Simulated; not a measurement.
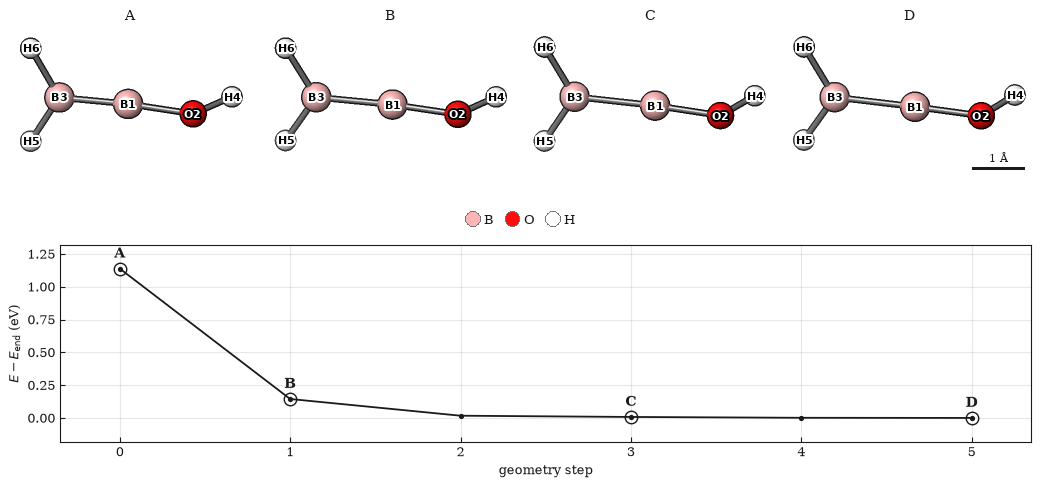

Frames of a relaxation of B₂H₃O (multiplicity 2), marked on the history of the run. Style: ball-and-stick. Shown at a tilt.

These are results of UKS PBE-D4/def2-SVP, not measurements.

Input file:
```yaml
crystal:
  periodic: [false, false, false]
  atoms:
    - {symbol: B, position_ang: [-0.284349, -0.114354, -0.076918]}
    - {symbol: O, position_ang: [-1.310213, -0.860668, -0.381091]}
    - {symbol: B, position_ang: [0.686134, 0.765903, 0.225805]}
    - {symbol: H, position_ang: [-1.282688, -1.827444, -0.455161]}
    - {symbol: H, position_ang: [1.333299, 1.218813, -0.670979]}
    - {symbol: H, position_ang: [0.851323, 1.045854, 1.375820]}
basis:
  gaussian: {orbitals: def2-SVP}
magnetization: {spin_polarized: true, initial_magnetization: 1}
hamiltonian: {xc: pbe, dispersion: d4}
relax: {f_tol: 0.03, max_steps: 250}
```

Run as
```bash
dft run in.yaml --threads 2 --pin off --events-out ev --progress --plain --max-ram 4352MiB
```

Q: Describe the path.

A: After 5 geometry steps the energy has fallen by 1.138 eV. Largest force component: 7.5 eV/Å at the start, 0.026 eV/Å at the end. The largest move after the best rigid fit is that of O2, 0.17 Å. Largest moves by element: O 0.17 Å, B 0.17 Å, H 0.14 Å. Among the contacts that change: B1–B3 1.345 → 1.587 Å, B3–H5 1.195 → 1.218 Å, B1–O2 1.305 → 1.317 Å, O2–H4 0.970 → 0.978 Å. Among the angles between lasting bonds that change: B1–O2–H4 124.4° → 117.3°, O2–B1–B3 174.0° → 178.4°, H5–B3–H6 124.0° → 120.4°. The run took 5.5 s on 2 threads of Intel Xeon, with other jobs on the host. From step 0 to 1: H atoms move most (0.10 Å), energy −0.993 eV. From step 1 to 3: O2 moves most (0.06 Å), energy −0.137 eV. From step 3 to 5: B1 moves most (0.04 Å), energy −0.008 eV.
